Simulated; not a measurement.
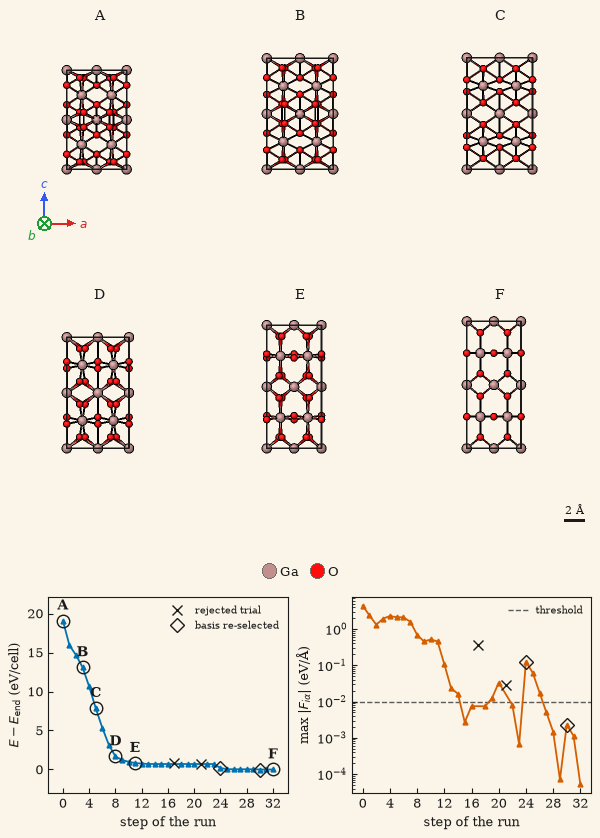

Frames of a relaxation of a crystal of Ga2O3 (built on the K2P3-69 type type), marked on the history of the run. The picture is a ball-and-stick view of the conventional cell (4 times the calculation's cell), seen along the b axis. Lengths and directions refer to the drawn axes.

These are results of DFT, PBEsol, plane waves, PAW, not measurements.

Input file:
```yaml
crystal:
  lattice:
    - [0.0, 3.35375011, 5.11268735]
    - [3.08321462, 0.0, 5.11268735]
    - [3.08321462, 3.35375011, 0.0]
  atoms:
    - { symbol: Ga, position: [0.75, 0.75, 0.75] }
    - { symbol: Ga, position: [0.25, 0.25, 0.25] }
    - { symbol: Ga, position: [0.27281933, 0.72718067, 0.27281933] }
    - { symbol: Ga, position: [0.72718067, 0.27281933, 0.72718067] }
    - { symbol: O, position: [0.14074456, 0.70845004, 0.85925544] }
    - { symbol: O, position: [0.29154996, 0.85925544, 0.70845004] }
    - { symbol: O, position: [0.85925544, 0.29154996, 0.14074456] }
    - { symbol: O, position: [0.70845004, 0.14074456, 0.29154996] }
    - { symbol: O, position: [0.84849642, 0.84849642, 0.15150358] }
    - { symbol: O, position: [0.15150358, 0.15150358, 0.84849642] }
kpoints:
  mp_grid: { grid: [6, 6, 6] }
hamiltonian:
  xc: pbesol
scf:
  occupations: { method: fermi_dirac, width: 0.03 }
relax:
  f_tol: 0.01
  cell: {}
  max_steps: 120
output:
  write_density: true
  write_potential: true
  elf: true
  volumetric_format: npy
```

Launched with:
```bash
dft run input.yaml --threads 4 --pin off --max-ram 4608MiB --backend cpu --events-out ev --progress --plain --runs-dir out
```

What happens along the run?

Answer. The run was cut off at its time limit before the relaxation converged, so the last structure is only a point on the way. The largest moves relative to the cell, 1.29 Å, are those of O9 and O10. O9 goes along −c. Largest moves by element: O 1.29 Å, Ga 0.12 Å. Cell: a 6.166 → 5.591 Å (−9.3 %), b 6.707 → 5.233 Å (−22.0 %), c 10.225 → 13.092 Å (+28.0 %). Volume −9.4 %. Some distances before and after: Ga3–O10 2.398 → 3.525 Å, Ga3–Ga4 3.660 → 2.617 Å, O5–O9 1.543 → 2.528 Å, O5–O6 1.542 → 2.332 Å. The space group (tolerance 0.01 Å) goes from Fmmm (No. 69) to Pmmm (No. 47). Over 28 accepted moves (32 points after the start) the energy falls by 19.093 eV per cell of the calculation. The largest force component goes from 4.4 to under 0.0001 eV/Å. Pressure: 46.03 GPa at the start and 0.00 GPa at the end. The line search rejected the trial steps at points 17, 21 of the run, counted from 0. The SCF was repeated twice at an unchanged geometry on a basis and grid sized afresh for the cell, which shifted the energy by 0.500 eV per cell of the calculation at most. Energy changes below include the shifts from bases selected anew. From step 0 to 3: O atoms move most (0.26 Å), volume +25.4 %, energy −5.994 eV per cell of the calculation. From step 3 to 5: O atoms move most (0.26 Å), volume −10.3 %, energy −5.225 eV per cell of the calculation. From step 5 to 8: O atoms move most (0.27 Å), volume −20.8 %, energy −6.199 eV per cell of the calculation. From step 8 to 11: O atoms move most (0.18 Å), volume −1.5 %, energy −0.847 eV per cell of the calculation. From step 11 to 32: O atoms move most (0.21 Å), volume +3.2 %, energy −0.828 eV per cell of the calculation.

```tsv
step	E − E(0), meV/atom	largest force component, eV/Å	pressure, GPa	volume, Å³/atom	note
0	0.00	4.3974	46.03	10.573	
1	-317.12	2.3586	17.63	11.998	
2	-442.07	1.3226	2.04	12.929	
3	-599.37	1.9380	-11.22	13.262	
4	-843.48	2.2836	-16.99	12.738	
5	-1121.89	2.1127	-18.14	11.897	
6	-1373.00	2.1038	-16.55	11.045	
7	-1592.19	1.5840	-11.68	10.228	
8	-1741.84	0.6957	-0.50	9.419	
9	-1786.95	0.4539	1.63	9.230	
10	-1810.36	0.5143	0.61	9.244	
11	-1826.51	0.4564	-0.76	9.279	
12	-1832.86	0.1073	-3.29	9.393	
13	-1838.88	0.0233	-0.16	9.234	
15	-1839.29	0.0027	-0.02	9.230	
16	-1839.31	0.0074	0.05	9.226	
17	-1827.69	0.3693	3.09	9.150	rejected
18	-1839.34	0.0074	0.04	9.227	
19	-1839.33	0.0122	-0.11	9.233	
20	-1839.35	0.0333	-0.23	9.238	
22	-1839.48	0.0081	0.02	9.228	
23	-1839.48	0.0007	0.00	9.229	
24	-1889.44	0.1250	5.05	9.229	same geometry, new basis
25	-1905.42	0.0623	1.54	9.440	
26	-1906.32	0.0177	-0.10	9.557	
27	-1906.43	0.0050	-0.06	9.546	
29	-1906.44	0.0001	0.00	9.545	
30	-1909.44	0.0023	0.47	9.545	same geometry, new basis
31	-1909.36	0.0011	0.04	9.574	
32	-1909.35	0.0001	0.00	9.577
```

Time and hardware: the PBEsol relaxation behind this (10 atoms in its input) was stopped at its time limit after 5.7 min of wall time on 4 threads of Arm Neoverse N1, with a peak memory of 0.6 GiB. The host was shared, and the program was a development build.
